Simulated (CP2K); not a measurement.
# CH5SeSn (SMILES [CH3][SnH][SeH]), step by step

Wanted: a structure relaxation (doublet CH5SeSn, PM6), then energy and gradient (singlet CH5SeSn−, PM6), then a structure relaxation (singlet CH5SeSn−, PM6), then energy and forces (doublet CH5SeSn, PM6) of CH5SeSn. 

Program for the calculation: CP2K 2026.2.

1 further run of the same task is left out (set aside as unsound or not needed).

### Step 1. The structure to begin with

The species is CH5SeSn (8 atoms), meant as a doublet with charge 0. As SMILES, `[CH3][SnH][SeH]`. The shape comes from GFN2-xTB, which is rough for such elements, and wasn't checked as a minimum. This is one conformer, not always the lowest. The run starts from this shape.

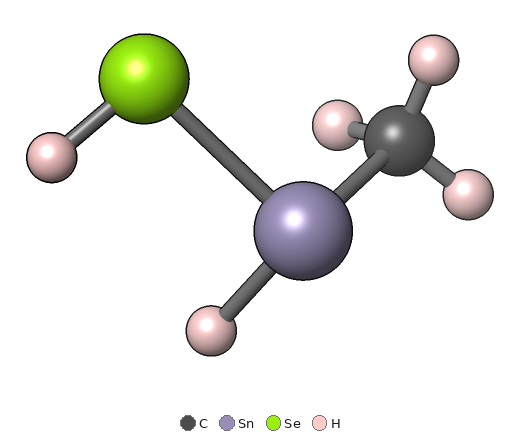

Viewed from a chosen angle; carbon dark grey, tin purple, selenium green, hydrogen pink.

### Step 2. A geometry optimisation at PM6 (run 1)

The input, run.inp:

```
&FORCE_EVAL
 METHOD QS
 &DFT
  MULTIPLICITY 2
  UKS T
  &QS
   METHOD PM6
   EPS_DEFAULT 1.0E-10
   &SE
    &COULOMB
     CUTOFF [angstrom] 50
     RC_RANGE [angstrom] 0
    &END COULOMB
    &EXCHANGE
     CUTOFF [angstrom] 50
     RC_RANGE [angstrom] 0
    &END EXCHANGE
   &END SE
  &END QS
  &POISSON
   PERIODIC NONE
   POISSON_SOLVER ANALYTIC
  &END POISSON
  &SCF
   SCF_GUESS ATOMIC
   EPS_SCF 1.0E-07
   MAX_SCF 80
   ADDED_MOS 8
   &DIAGONALIZATION
    ALGORITHM STANDARD
   &END DIAGONALIZATION
   &MIXING
    METHOD DIRECT_P_MIXING
    ALPHA 0.4
   &END MIXING
  &END SCF
  &PRINT
   &MOMENTS
    PERIODIC F
    REFERENCE COM
    MAX_MOMENT 1
   &END MOMENTS
   &MULLIKEN OFF
   &END MULLIKEN
   &HIRSHFELD OFF
   &END HIRSHFELD
  &END PRINT
 &END DFT
 &SUBSYS
  &CELL
   ABC 13 14.8 13.2
   PERIODIC NONE
  &END CELL
  &COORD
   C     -0.839170     1.207120    -0.117490
   Sn     1.172220     0.153530    -0.209800
   Se     0.707540    -1.743780     1.505970
   H     -1.006230     1.587370     0.884830
   H     -1.590420     0.465980    -0.364680
   H     -0.869220     2.021330    -0.831760
   H      1.023600    -0.902680    -1.677130
   H      1.401690    -2.788870     0.810050
  &END COORD
  &TOPOLOGY
   &CENTER_COORDINATES
   &END CENTER_COORDINATES
  &END TOPOLOGY
 &END SUBSYS
&END FORCE_EVAL

&MOTION
 &GEO_OPT
  OPTIMIZER LBFGS
  MAX_ITER 100
  MAX_FORCE 4.5E-04
  RMS_FORCE 3.0E-04
 &END GEO_OPT
 &PRINT
  &TRAJECTORY
   &EACH
    GEO_OPT 1
   &END EACH
  &END TRAJECTORY
  &FORCES ON
   &EACH
    GEO_OPT 1
   &END EACH
  &END FORCES
  &RESTART OFF
  &END RESTART
  &RESTART_HISTORY OFF
  &END RESTART_HISTORY
 &END PRINT
&END MOTION

&GLOBAL
 PROJECT_NAME run
 RUN_TYPE GEO_OPT
 PRINT_LEVEL LOW
&END GLOBAL
```

On the command line:

```sh
$ OMP_NUM_THREADS=1 cp2k.psmp -i run.inp -o run.out
```

What it wrote:

```text
CP2K| version string:                                       CP2K version 2026.2
[...]
 GLOBAL| Method name                                                        CP2K
[...]
 GLOBAL| Run type                                                        GEO_OPT
[...]
                             - Atoms:                                          8
[...]
                             - Spherical basis functions:                     17
[...]
 Number of electrons:                                                         10
[...]
     1 P_Mix/Diag. 0.40E+00    0.0     0.46401563       -10.8653340438 -1.09E+01
[...]
  *** SCF run converged in    26 steps ***
[...]
 ENERGY| Total FORCE_EVAL ( QS ) energy [hartree]            -14.881493820291258
[...]
 OPT| Step number                                                              1
[...]
 OPT| Total energy [hartree]                                      -14.8902613075
[...]
 OPT| Step number                                                             28
[...]
 OPT| Total energy [hartree]                                      -14.8972974363
[...]
     4 DIIS/Diag.  0.32E-07    0.0     0.00000004       -14.8973006478 -1.35E-13
  *** SCF run converged in     4 steps ***
  Core-core repulsion energy [eV]:                            705.62861094852349
  Core Hamiltonian energy [eV]:                              -610.24099236375048
  Two-electron integral energy [eV]:                        -1001.52756987467103
  Electronic energy [eV]:                                   -1111.00477730108582
  Total energy [eV]:                                         -405.37616635256245
  Atomic reference energy [eV]:                               406.24298183836413
  Heat of formation [kcal/mol]:                                19.98924155550430
[...]
 ENERGY| Total FORCE_EVAL ( QS ) energy [hartree]            -14.897300647754133
[...]
```

It took 1.6 s on 1 thread of Arm Neoverse V1, shared host.

The path in brief:

```csv
step,energy from the first frame kept (eV),largest force (eV/Å)
1,0.0000,1.0596
3,-0.1034,0.4612
5,-0.1566,0.4056
7,-0.1728,0.1636
9,-0.1827,0.1904
11,-0.1864,0.0527
13,-0.1878,0.0512
15,-0.1887,0.0742
17,-0.1890,0.0353
19,-0.1897,0.1606
21,-0.1904,0.0312
23,-0.1908,0.0577
25,-0.1911,0.0287
27,-0.1914,0.0259
29,-0.1915,0.0162
30,-0.1915,0.0162
```

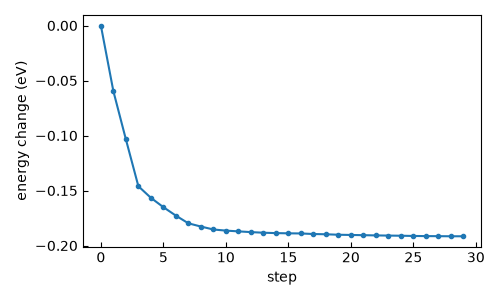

Energy along the run.

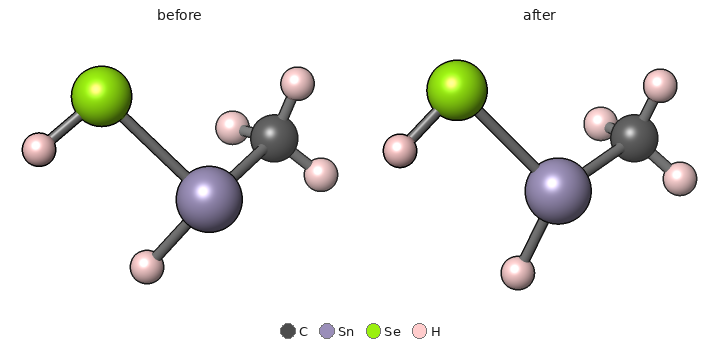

Before and after, at one scale.

After the run. Bond lengths: C1–Sn2 2.169 Å, Sn2–Se3 2.560 Å, C1–H4 1.085 Å, C1–H5 1.085 Å, C1–H6 1.084 Å, Sn2–H7 1.706 Å, Se3–H8 1.466 Å. Angles: C1–Sn2–Se3 108.4°, C1–Sn2–H7 109.5°, Se3–Sn2–H7 113.0°, Sn2–C1–H4 110.4°, Sn2–C1–H5 108.9°, Sn2–C1–H6 109.3°, Sn2–Se3–H8 91.9°, H4–C1–H5 109.3°, H4–C1–H6 109.1°, H5–C1–H6 109.8°.

### Step 3. The singlet anion: energy and forces at PM6 (run 2)

The input, molecule.inp:

```
&FORCE_EVAL
  METHOD QUICKSTEP
  &DFT
    CHARGE -1
    &QS
      METHOD PM6
      EPS_DEFAULT 1.0E-10
      &SE
        &COULOMB
          CUTOFF [angstrom] 50
          RC_RANGE [angstrom] 0
        &END COULOMB
        &EXCHANGE
          CUTOFF [angstrom] 50
          RC_RANGE [angstrom] 0
        &END EXCHANGE
      &END SE
    &END QS
    ! cluster boundary conditions
    &POISSON
      PERIODIC NONE
      POISSON_SOLVER ANALYTIC
    &END POISSON
    &SCF
      SCF_GUESS ATOMIC
      EPS_SCF 1.0E-07
      MAX_SCF 100
      ADDED_MOS 2
      &DIAGONALIZATION
        ALGORITHM STANDARD
      &END DIAGONALIZATION
      &MIXING
        METHOD DIRECT_P_MIXING
        ALPHA 0.4
      &END MIXING
    &END SCF
    &PRINT
      &MOMENTS
        PERIODIC F
        REFERENCE COM
        MAX_MOMENT 1
      &END MOMENTS
      &MO ON
        ENERGIES T
        OCCUPATION_NUMBERS T
        NDIGITS 6
        &EACH
          QS_SCF 0
        &END EACH
        ADD_LAST NUMERIC
      &END MO
      &HIRSHFELD OFF
      &END HIRSHFELD
    &END PRINT
  &END DFT
  &SUBSYS
    ! vacuum box
    &CELL
      ABC 13.3 14.8 13.4
      PERIODIC NONE
    &END CELL
    &COORD
      C      5.746424     8.978228     6.552168
      Sn     7.515274     7.725146     6.476210
      Se     7.324647     5.948116     8.308612
      H      5.629092     9.406360     7.542203
      H      4.876571     8.373146     6.317887
      H      5.843562     9.778987     5.827802
      H      7.674212     7.057446     4.914383
      H      8.145146     5.002732     7.545365
    &END COORD
    &TOPOLOGY
      &CENTER_COORDINATES
      &END CENTER_COORDINATES
    &END TOPOLOGY
  &END SUBSYS
  ! extra output
  &PRINT
    &FORCES ON
    &END FORCES
  &END PRINT
&END FORCE_EVAL

&GLOBAL
  PROJECT_NAME molecule
  RUN_TYPE ENERGY_FORCE
  PRINT_LEVEL MEDIUM
&END GLOBAL
```

On the command line:

```sh
$ OMP_NUM_THREADS=1 cp2k.psmp -i molecule.inp -o molecule.out
```

What it wrote:

```text
CP2K| version string:                                       CP2K version 2026.2
[...]
 GLOBAL| Method name                                                        CP2K
[...]
 GLOBAL| Run type                                                   ENERGY_FORCE
[...]
                             - Atoms:                                          8
[...]
                             - Spherical basis functions:                     17
[...]
 Number of electrons:                                                         20
[...]
     1 P_Mix/Diag. 0.40E+00    0.0     0.83651223       -10.9600636438 -1.10E+01
[...]
    21 DIIS/Diag.  0.31E-07    0.0     0.00000006       -14.9594176701  7.11E-15
  *** SCF run converged in    21 steps ***
  Core-core repulsion energy [eV]:                            705.62859667985640
  Core Hamiltonian energy [eV]:                              -632.57586972115541
  Two-electron integral energy [eV]:                         -960.23836690071903
  Electronic energy [eV]:                                   -1112.69505317151493
  Total energy [eV]:                                         -407.06645649165853
  Atomic reference energy [eV]:                               406.24298183836413
  Heat of formation [kcal/mol]:                               -18.98977813520867
[...]
 SE_DIPOLE| Moment [Debye]          1.44144656       1.85132549       1.62514212
 SE_DIPOLE| Derivative [a.u.]       0.00000000       0.00000000       0.00000000
 ENERGY| Total FORCE_EVAL ( QS ) energy [hartree]            -14.959417670100631
[...]
```

It took 0.26 s on 1 thread of Arm Neoverse V1, shared host.

### Step 4. The singlet anion: a structure relaxation at PM6 (run 3)

Changes to molecule.inp since step 3:

```diff
@@ -1,3 +1,9 @@
+&GLOBAL
+  PROJECT_NAME molecule
+  RUN_TYPE GEO_OPT
+  PRINT_LEVEL LOW
+&END GLOBAL
+
 &FORCE_EVAL
-  METHOD QUICKSTEP
+  METHOD Quickstep
   &DFT
@@ -18,3 +24,2 @@
     &END QS
-    ! cluster boundary conditions
     &POISSON
@@ -42,11 +47,4 @@
       &END MOMENTS
-      &MO ON
-        ENERGIES T
-        OCCUPATION_NUMBERS T
-        NDIGITS 6
-        &EACH
-          QS_SCF 0
-        &END EACH
-        ADD_LAST NUMERIC
-      &END MO
+      &MULLIKEN OFF
+      &END MULLIKEN
       &HIRSHFELD OFF
@@ -56,3 +54,2 @@
   &SUBSYS
-    ! vacuum box
     &CELL
@@ -76,13 +73,27 @@
   &END SUBSYS
-  ! extra output
-  &PRINT
-    &FORCES ON
-    &END FORCES
-  &END PRINT
 &END FORCE_EVAL
 
-&GLOBAL
-  PROJECT_NAME molecule
-  RUN_TYPE ENERGY_FORCE
-  PRINT_LEVEL MEDIUM
-&END GLOBAL
+&MOTION
+  &GEO_OPT
+    OPTIMIZER LBFGS
+    MAX_ITER 100
+    MAX_FORCE 4.5E-04
+    RMS_FORCE 3.0E-04
+  &END GEO_OPT
+  &PRINT
+    &TRAJECTORY
+      &EACH
+        GEO_OPT 1
+      &END EACH
+    &END TRAJECTORY
+    &FORCES ON
+      &EACH
+        GEO_OPT 1
+      &END EACH
+    &END FORCES
+    &RESTART OFF
+    &END RESTART
+    &RESTART_HISTORY OFF
+    &END RESTART_HISTORY
+  &END PRINT
+&END MOTION
```

On the command line:

```sh
$ OMP_NUM_THREADS=1 cp2k.psmp -i molecule.inp > molecule.out 2>&1
```

What it wrote:

```text
CP2K| version string:                                       CP2K version 2026.2
[...]
 GLOBAL| Method name                                                        CP2K
[...]
 GLOBAL| Run type                                                        GEO_OPT
[...]
                             - Atoms:                                          8
[...]
                             - Spherical basis functions:                     17
[...]
 Number of electrons:                                                         20
[...]
     1 P_Mix/Diag. 0.40E+00    0.0     0.83651223       -10.9600636438 -1.10E+01
[...]
  *** SCF run converged in    21 steps ***
[...]
 ENERGY| Total FORCE_EVAL ( QS ) energy [hartree]            -14.959417670100631
[...]
 OPT| Step number                                                              1
[...]
 OPT| Total energy [hartree]                                      -14.9708171005
[...]
 OPT| Step number                                                             68
[...]
 OPT| Total energy [hartree]                                      -14.9826195834
[...]
    10 DIIS/Diag.  0.12E-06    0.0     0.00000004       -14.9826205010 -7.11E-14
  *** SCF run converged in    10 steps ***
  Core-core repulsion energy [eV]:                            710.45135426173920
  Core Hamiltonian energy [eV]:                              -633.75477590875892
  Two-electron integral energy [eV]:                         -968.78883196758557
  Electronic energy [eV]:                                   -1118.14919189255170
  Total energy [eV]:                                         -407.69783763081244
  Atomic reference energy [eV]:                               406.24298183836413
  Heat of formation [kcal/mol]:                               -33.54977424841267
[...]
 ENERGY| Total FORCE_EVAL ( QS ) energy [hartree]            -14.982620501036443
[...]
```

It took 1.7 s on 1 thread of Arm Neoverse V1, shared host.

Step by step:

| step | energy from the first frame kept (eV) | largest force (eV/Å) |
| --- | --- | --- |
| 1 | 0.0000 | 1.2455 |
| 4 | -0.1981 | 0.4363 |
| 7 | -0.2487 | 0.1648 |
| 10 | -0.2627 | 0.1142 |
| 13 | -0.2639 | 0.0378 |
| 16 | -0.2651 | 0.0271 |
| 19 | -0.2657 | 0.0287 |
| 22 | -0.2665 | 0.0316 |
| 25 | -0.2675 | 0.0670 |
| 28 | -0.2688 | 0.0752 |
| 31 | -0.2745 | 0.1277 |
| 34 | -0.2824 | 0.2611 |
| 37 | -0.2876 | 0.3762 |
| 40 | -0.2936 | 0.2028 |
| 43 | -0.2996 | 0.1133 |
| 46 | -0.3033 | 0.1456 |
| 49 | -0.3090 | 0.1360 |
| 52 | -0.3111 | 0.0490 |
| 55 | -0.3157 | 0.1445 |
| 58 | -0.3192 | 0.0702 |
| 61 | -0.3201 | 0.0558 |
| 64 | -0.3209 | 0.0409 |
| 67 | -0.3211 | 0.0177 |
| 70 | -0.3212 | 0.0059 |

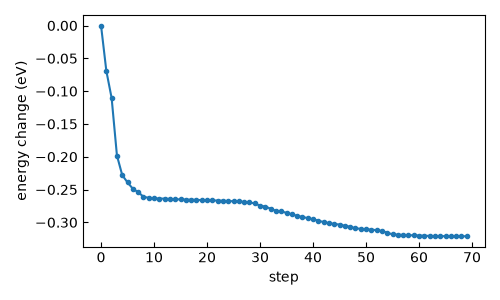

Energy along the run.

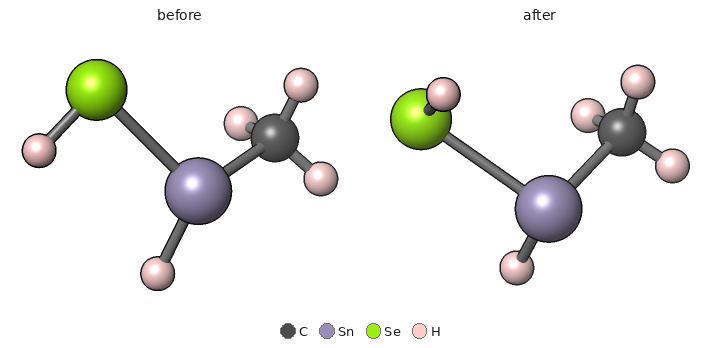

Before and after, at one scale.

After the run. Bond lengths: C1–Sn2 2.238 Å, Sn2–Se3 2.670 Å, C1–H4 1.076 Å, C1–H5 1.075 Å, C1–H6 1.075 Å, Sn2–H7 1.723 Å, Se3–H8 1.465 Å. Angles: C1–Sn2–Se3 97.7°, C1–Sn2–H7 94.9°, Se3–Sn2–H7 95.4°, Sn2–C1–H4 106.8°, Sn2–C1–H5 108.5°, Sn2–C1–H6 106.7°, Sn2–Se3–H8 88.4°, H4–C1–H5 111.2°, H4–C1–H6 111.5°, H5–C1–H6 111.7°.

### Step 5. Energy and gradient at PM6 (run 4)

The input, mol.inp:

```
&GLOBAL
  PROJECT mol
  RUN_TYPE ENERGY_FORCE
  PRINT_LEVEL MEDIUM
&END

&FORCE_EVAL
  METHOD QS
  &DFT
    CHARGE 0
    MULTIPLICITY 2
    UNRESTRICTED_KOHN_SHAM T
    &QS
      METHOD PM6
      EPS_DEFAULT 1.0E-10
      &SE
        &COULOMB
          CUTOFF [angstrom] 50
          RC_RANGE [angstrom] 0
        &END
        &EXCHANGE
          CUTOFF [angstrom] 50
          RC_RANGE [angstrom] 0
        &END
      &END
    &END
    ! isolated system
    &POISSON
      PERIODIC NONE
      POISSON_SOLVER ANALYTIC
    &END
    &SCF
      SCF_GUESS ATOMIC
      EPS_SCF 1.0E-07
      MAX_SCF 80
      ADDED_MOS 8
      &DIAGONALIZATION
        ALGORITHM STANDARD
      &END
      &MIXING
        METHOD DIRECT_P_MIXING
        ALPHA 0.4
      &END
    &END
    ! extra output
    &PRINT
      &MOMENTS
        PERIODIC F
        REFERENCE COM
        MAX_MOMENT 1
      &END
      &MO ON
        ENERGIES T
        OCCUPATION_NUMBERS T
        NDIGITS 6
        &EACH
          QS_SCF 0
        &END
        ADD_LAST NUMERIC
      &END
      &HIRSHFELD OFF
      &END
    &END
  &END
  ! atoms, cell and kinds
  &SUBSYS
    &CELL
      ABC [angstrom] 13 14.3 13.9
      PERIODIC NONE
    &END
    &COORD
      C      6.033814     8.896778     6.726709
      Sn     7.860496     7.707197     6.221314
      Se     7.216377     5.480701     7.547534
      H      6.108890     9.156132     7.768494
      H      5.167370     8.288859     6.538256
      H      6.050893     9.770849     6.100796
      H      7.267689     7.165028     4.696642
      H      8.162532     5.877742     8.592904
    &END
    &TOPOLOGY
      &CENTER_COORDINATES
      &END
    &END
  &END
  &PRINT
    &FORCES ON
    &END
  &END
&END
```

On the command line:

```sh
$ OMP_NUM_THREADS=1 cp2k.psmp mol.inp > mol.out
```

What it wrote:

```text
CP2K| version string:                                       CP2K version 2026.2
[...]
 GLOBAL| Method name                                                        CP2K
[...]
 GLOBAL| Run type                                                   ENERGY_FORCE
[...]
 *** WARNING in qs_environment.F:2210 :: More added MOs requested than     ***
 *** available. The full set of unoccupied MOs will be used. Use           ***
 *** 'ADDED_MOS -1' to always use all available MOs and to get rid of this ***
[...]
                             - Atoms:                                          8
[...]
                             - Spherical basis functions:                     17
[...]
 Number of electrons:                                                         10
[...]
     1 P_Mix/Diag. 0.40E+00    0.0     0.45957876       -10.8395018004 -1.08E+01
[...]
    30 DIIS/Diag.  0.45E-07    0.0     0.00000010       -14.8774750383 -1.24E-13
  *** SCF run converged in    30 steps ***
  Core-core repulsion energy [eV]:                            710.45134497641789
  Core Hamiltonian energy [eV]:                              -609.39122962760814
  Two-electron integral energy [eV]:                        -1011.79359886587656
  Electronic energy [eV]:                                   -1115.28802906054648
  Total energy [eV]:                                         -404.83668408412865
  Atomic reference energy [eV]:                               406.24298183836413
  Heat of formation [kcal/mol]:                                32.42999919686225
[...]
 SE_DIPOLE| Moment [Debye]         -1.55745411      -2.34247244       1.09655484
 SE_DIPOLE| Derivative [a.u.]       0.00000000       0.00000000       0.00000000
 ENERGY| Total FORCE_EVAL ( QS ) energy [hartree]            -14.877475038322572
[...]
```

Wall time 0.32 s (1 thread of Arm Neoverse V1, shared host).

### Step 6. What came out

```
                                                              quantity           value
                                   run 1, PM6: total energy at the end    -14.89730 Eh
                                             run 1, PM6: dipole moment          2.38 D
                                         run 1, PM6: heat of formation   20.0 kcal/mol
                                    singlet anion, run 2: total energy    -14.95942 Eh
                                     singlet anion, run 2: HOMO energy        -1.78 eV
                                     singlet anion, run 2: LUMO energy         4.99 eV
                                   singlet anion, run 2: HOMO–LUMO gap         6.77 eV
       singlet anion, run 2: heat of formation at this unrelaxed shape  -19.0 kcal/mol
                        singlet anion, run 2: largest force on an atom      2.903 eV/Å
                         singlet anion, run 3: total energy at the end    -14.98262 Eh
                               singlet anion, run 3: heat of formation  -33.5 kcal/mol
                                              run 4, PM6: total energy    -14.87748 Eh
                                             run 4, PM6: dipole moment          3.02 D
                        run 4, PM6: HOMO energy (highest over α and β)        -8.35 eV
                         run 4, PM6: LUMO energy (lowest over α and β)        -2.75 eV
                 run 4, PM6: heat of formation at this unrelaxed shape   32.4 kcal/mol
                                  run 4, PM6: largest force on an atom      2.606 eV/Å
adiabatic electron affinity (to the singlet anion, no zero-point term)        2.322 eV
```

**Reading.** The adiabatic electron affinity (to the singlet anion, no zero-point term) is 2.32 eV (224 kJ/mol). The largest force (run 4, PM6) is 2.61 eV/Å: the shape isn't a stationary point for this species at this level. The optimisation (run 1, PM6) took 29 steps. The optimisation (singlet anion, run 3) took 69 steps.
